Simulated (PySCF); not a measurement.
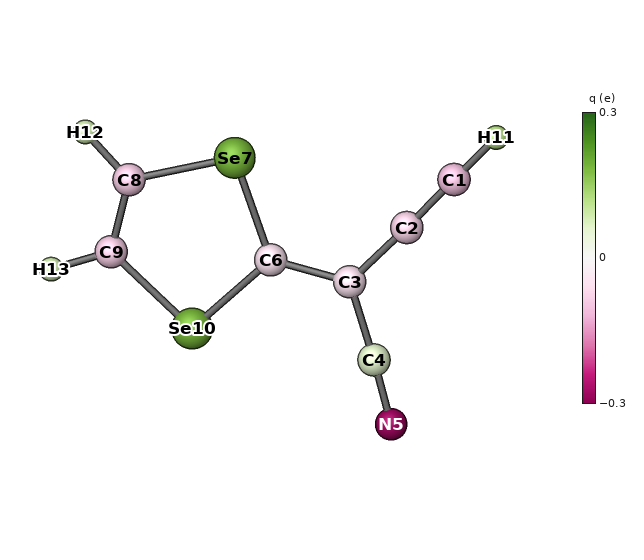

Atoms are coloured by their Hirshfeld charges. The geometry was computed by an optimisation with PBE0-D3(BJ)/def2-SVP. No frequency run is at hand to confirm it as a minimum. Level of theory: PBE0/pcSseg-1 in acetonitrile (IEF-PCM) (PySCF 2.14.0).

> Which atom carries the highest charge (most positive or least negative)?

Se7, Se10 (0.19 e).

> And the lowest?

N5 (−0.28 e).

List the Hirshfeld charges.

```csv
atom,value (e)
C1,−0.10
C2,−0.07
C3,−0.05
C4,0.06
N5,−0.28
C6,−0.05
Se7,0.19
C8,−0.08
C9,−0.08
Se10,0.19
H11,0.12
H12,0.08
H13,0.08
```

Cost: the PBE0/pcSseg-1 NMR shielding run behind this (13 atoms in its input) took 76 s on one thread (processor not recorded).
